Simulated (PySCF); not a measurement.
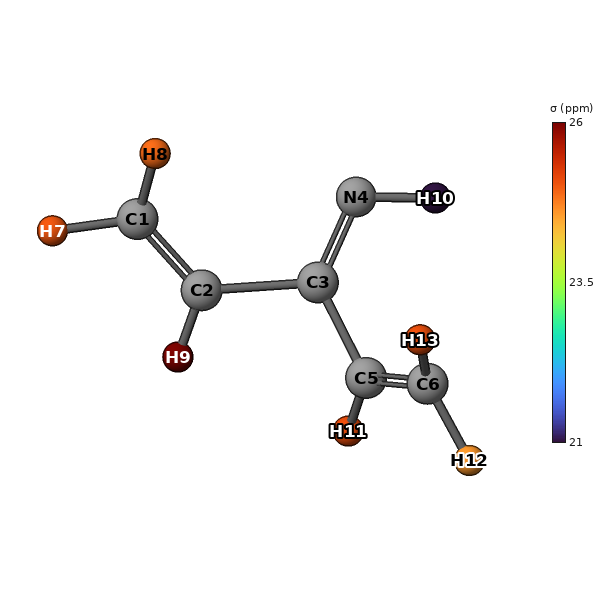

Atoms are coloured by their isotropic NMR shieldings (H only, the others grey). Geometry: a frame of a GFN2-xTB molecular-dynamics simulation, not a minimum. Method: GIAO PBE0/pcSseg-1 NMR shielding, non-relativistic, gas phase (PySCF 2.14.0).

Question: Which H atom is the most shielded (lowest chemical shift)?

Answer: H9 (25.98 ppm).

Question: Which H atom is the least shielded (highest chemical shift)?

Answer: H10 (21.02 ppm).

Question: How wide is the range of H shifts?

Answer: 4.96 ppm.

Give the isotropic NMR shieldings of the H atoms atom by atom.

| atom | σ (ppm) |
| --- | --- |
| H7 | 25.02 |
| H8 | 24.88 |
| H9 | 25.98 |
| H10 | 21.02 |
| H11 | 25.09 |
| H12 | 24.58 |
| H13 | 25.07 |

The PBE0/pcSseg-1 NMR shielding run behind this (13 atoms in its input) took 28 s of wall time on one thread (processor not recorded).
